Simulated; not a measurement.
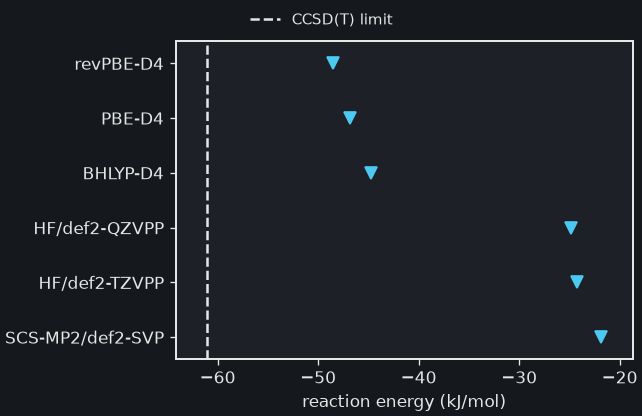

Electronic reaction energy of CH₃F₂Ga (F[CH](F)[GaH2]) + SiH₄ ([SiH4]) → CH₆FGaSi (F[CH]([SiH3])[GaH2]) + HF (F) (SMILES in brackets) at several levels (functionals in def2-TZVPP unless a basis is named), isolated molecules at PBE0-D4 triple-zeta geometries, minima by their frequencies, no zero-point or thermal terms. The line is frozen-core CCSD(T) at the basis limit (MP2 extrapolated from triple and quadruple zeta, plus CCSD(T) less MP2 in a smaller set). The distance of SCS-MP2/def2-SVP to the limit includes basis error. The limit lies 10.0 kJ/mol from CCSD(T)/def2-TZVPP, so the line itself is uncertain by a part of that.

Q: Which level comes closest to the line (CCSD(T) limit), and which misses most?

A: Closest revPBE-D4 (−48.6 kJ/mol), against −61.0 kJ/mol; farthest SCS-MP2/def2-SVP (−21.8 kJ/mol).

Q: Give the values.

A:
```tsv
level	kJ/mol	less CCSD(T) limit
revPBE-D4	−48.6	12.5
PBE-D4	−46.9	14.2
BHLYP-D4	−44.8	16.3
HF/def2-QZVPP	−24.9	36.2
HF/def2-TZVPP	−24.2	36.8
SCS-MP2/def2-SVP	−21.8	39.2
CCSD(T) limit	−61.0	0.0
```

Note: no scalar relativity up to krypton; outer-core shells are correlated without core-valence functions, which makes the correlated values less sure.
